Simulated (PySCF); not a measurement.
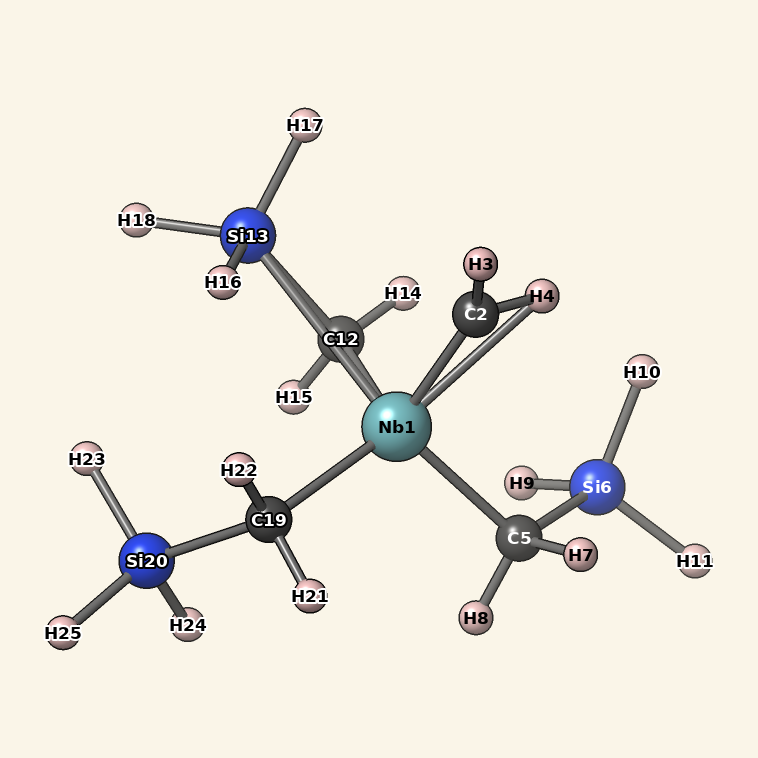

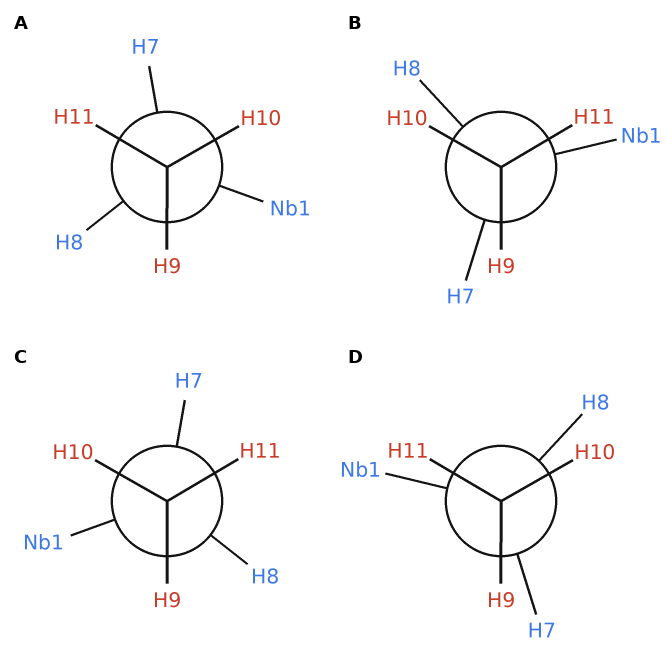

Atoms fade into the background with distance from the viewer. Bonds that would overlap in a projection are set slightly apart. Charge 0, singlet. Computed geometry: PBE0-D3(BJ)/def2-SVP optimisation. No frequency run is at hand to confirm it as a minimum.

Q: Which Newman projection shows the view along Si6–C5, with Si6 in front?

A: A. The torsion angle H9–Si6–C5–Nb1 is −70°, synclinal (gauche).

Run time: a run of the PBE0-D3(BJ)/def2-SVP geometry optimisation behind this (25 atoms in its input) took 25 min of wall time on one thread of Arm Neoverse N1, with a peak memory of 1.2 GiB. The host was shared, so the time is rough.
